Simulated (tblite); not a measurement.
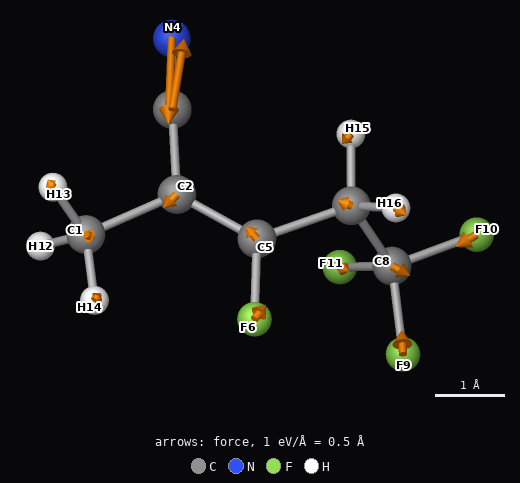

Starting geometry of C$_{6}$H$_{5}$F$_{4}$N with the computed forces as orange arrows. A ball-and-stick model, seen at a tilt.

The calculation used GFN2-xTB geometry optimisation, gas phase in tblite 0.8.0. 

Is this structure relaxed? If not, where do the atoms go?

It isn't relaxed: the largest force vector, on the N atom, is 2.83 eV/Å. The final displacements have little in common with the starting forces (cosine between the two patterns 0.09). After 89 geometry steps the energy has fallen by 2.95 kcal/mol. The largest moves after the best rigid fit, 0.28 Å, are those of N and F atoms. By element the largest moves are F 0.28 Å, N 0.28 Å, H 0.22 Å, C 0.20 Å. Among the contacts that change: C–N 1.169 → 1.146 Å, C–C 1.520 → 1.498 Å, C–F 1.360 → 1.339 Å, C–C 1.517 → 1.527 Å. Among the angles between lasting bonds that change: H–C–H 106.8° → 110.1°, C–C–C 122.1° → 119.0°, C–C–C 121.5° → 124.6°.

Cost: the GFN2-xTB geometry optimisation behind this (16 atoms in its input) took 0.69 s on one thread of Intel Xeon Platinum 8375C, with a peak memory of 0.18 GiB. The host was shared with other jobs, which can slow a run.
